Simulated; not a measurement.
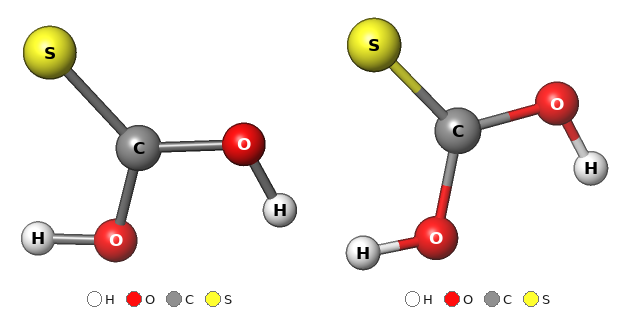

Two views of one molecule.

The computed structure is the end point of a PBE0-D4/def2-TZVP optimisation.

Which formula does it have?

CH2O2S, 6 atoms: 1 carbon, 2 hydrogen, 2 oxygen and 1 sulfur.

Count the bonded pairs by element.

2 O–H, 2 C–O, 1 C–S. Sticks follow a distance rule.

Which point group does it belong to?

Cs.

How many sets of symmetry-equivalent atoms are there?

6: 1 H, 1 O, 1 C, 1 O, 1 S, 1 H.

The parts below concern this one geometry. Atoms keep their numbers from picture to picture.

## Electronic properties

Method: RKS PBE0-D4/def2-TZVP.

Computed properties:

- dipole moment: 3.35 D
- harmonic zero-point energy: 97.8 kJ/mol

## Vibrations

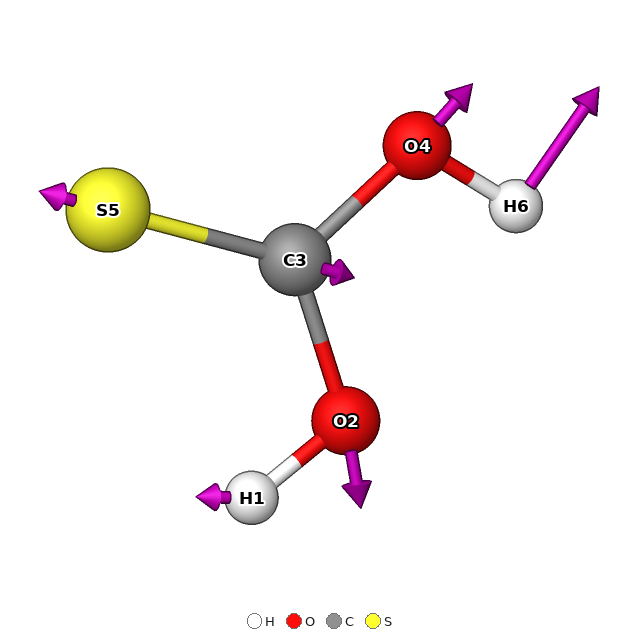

The arrows show one normal mode. Harmonic vibrations computed with RKS PBE0-D4/def2-TZVP at a stationary point of the same level.

At what wavenumber does it lie?

821 cm⁻¹; it is mode 6 of 12 counted from the lowest.

## Thermal motion

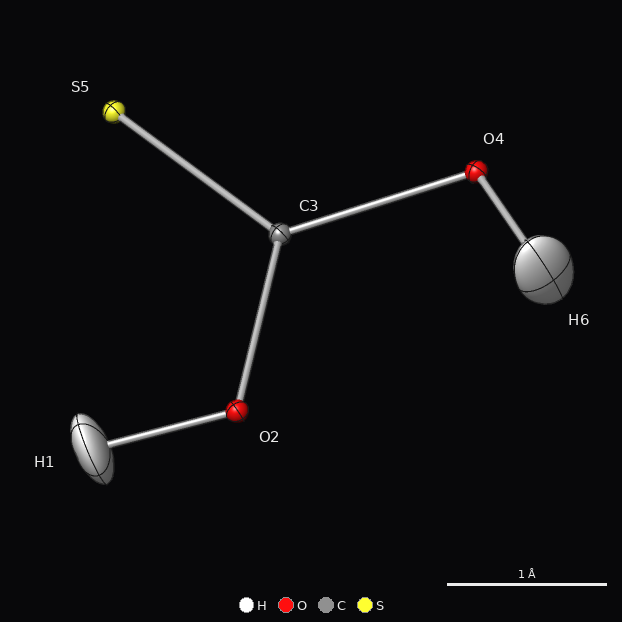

Displacement ellipsoids at the 50 % level, from the internal vibrations of the free molecule (harmonic, no overall translation or rotation; no half-axis is drawn under 0.075 Å). Vibrations computed with RKS PBE0-D4/def2-TZVP. Temperature: 400 K.

List U_eq and the three principal root-mean-square amplitudes for each kind of atom.

```tsv
atom	U_eq (Å²)	rms amplitudes (Å)
H1	0.0190	0.071, 0.140, 0.180
O2	0.00099	0.018, 0.032, 0.041
C3	0.0015	0.032, 0.039, 0.046
O4	0.00098	0.018, 0.030, 0.041
S5	0.00035	0.006, 0.020, 0.024
H6	0.0215	0.074, 0.128, 0.207
```

## Charges

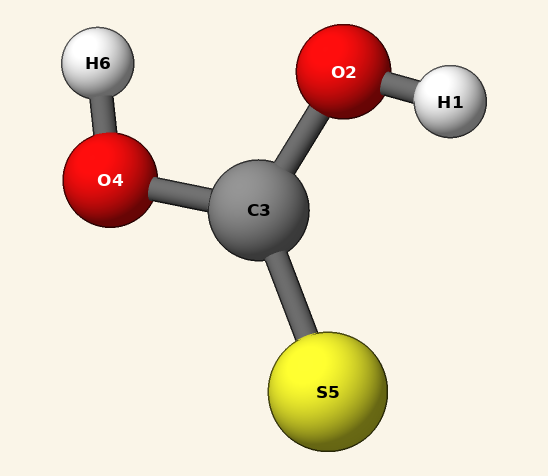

The questions are on Mulliken charges. Level of theory: RKS PBE0-D4/def2-TZVP.

List the Mulliken charges.

| atom | value (e) |
| --- | --- |
| H1 | 0.34 |
| O2 | −0.36 |
| C3 | 0.29 |
| O4 | −0.32 |
| S5 | −0.30 |
| H6 | 0.34 |

Mulliken values depend strongly on the basis set and can even reverse the polarity of a bond.

Wall-clock times with 6 atoms in the input: PBE0-D4/def2-TZVP relaxation, 9.5 s; PBE0-D4/def2-TZVP vibrational analysis, 25 s. They ran on 4 threads of Arm Neoverse V2. Launch command: `dft run in.yaml --threads 4 --pin off --events-out ev --progress --plain --max-ram 9574MiB`. Each time covers all that its run computed. The hosts were shared, and the program was a development build.
